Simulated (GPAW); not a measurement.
# Carbon nanotube (3, 3); one C replaced by B: one junction, three ways to compute it

The conductance of a carbon nanotube (3, 3); one C replaced by B at zero bias, for electrons of each energy, on one geometry (GPAW), by PBE and SZP basis; PBE and SZ basis; LDA and SZP basis. SZ, SZP and DZP are atomic-orbital bases of growing size. The atoms stand where they were built, without relaxation. Both spins are treated alike.

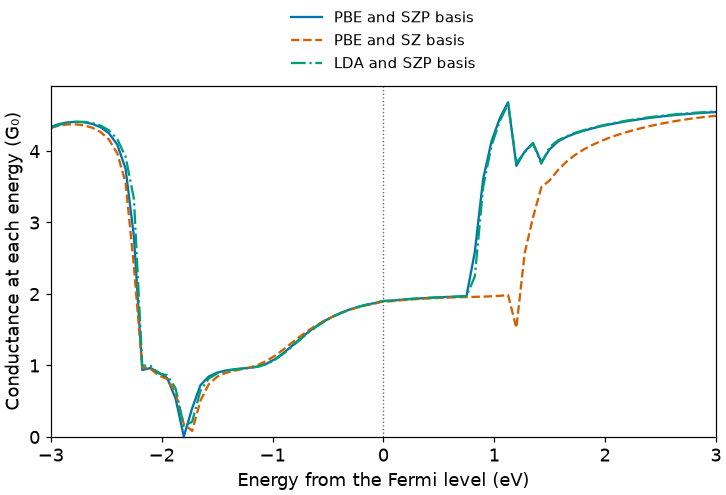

| run | conductance at the Fermi level (G₀ = 2e²/h) |
| --- | --- |
| PBE and SZP basis | 1.90 |
| PBE and SZ basis | 1.89 |
| LDA and SZP basis | 1.90 |

At the Fermi level the conductances lie within 1 % of each other. The largest difference from the first one anywhere in the window is 2.7 G₀. Peaks and dips narrower than the step between energies can be missed or misdrawn.

Wall times in the study that this comes from, which may hold more runs than are used here (GPAW, transmission, BC143, 144 atoms, k-mesh 1×1×3, transverse mesh 1×1), all on 1 thread of Arm Neoverse V1, shared host:

| level | basis | wall time |
| --- | --- | --- |
| PBE, LCAO | szp(dzp) | 22 min |
| PBE, LCAO | sz(dzp) | 3.8 min |
| LDA, LCAO | szp(dzp) | 22 min |
